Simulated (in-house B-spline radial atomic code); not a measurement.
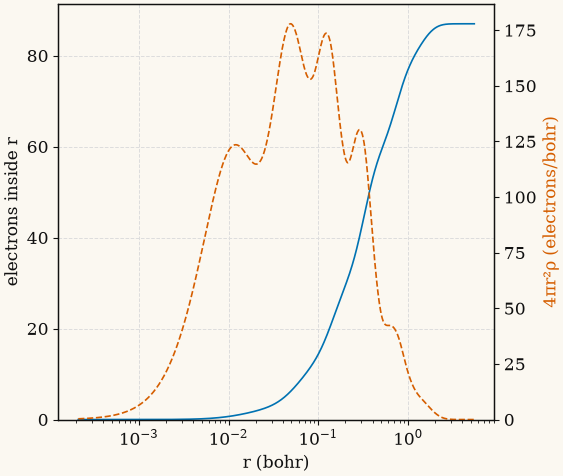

The americium ion Am⁸⁺; electrons: [Xe] 4f14 5d10 5f3 6s2 6p4 (high spin). The calculation used an in-house B-spline radial code at this level: non-relativistic LDA (Slater, VWN5), spin-polarised, spherical fractional occupations, point nucleus, basis-set limit.

The plot shows the number of electrons inside radius r (solid) and the radial density 4πr²ρ (dashed).

> Describe it and give its main numbers.

The count levels off at 87 electrons. Half of them lie within 0.312 bohr, 90 % within 1.07 bohr and 99 % within 2.02 bohr. The radial density has minima at 0.020, 0.081, 0.21 and 0.59 bohr, where the count stands at 1.9, 11.4, 30.9 and 63.0; these part the shells that the density resolves.

A run of the calculation behind this needed 0.5 s of wall time on one thread (processor not recorded).
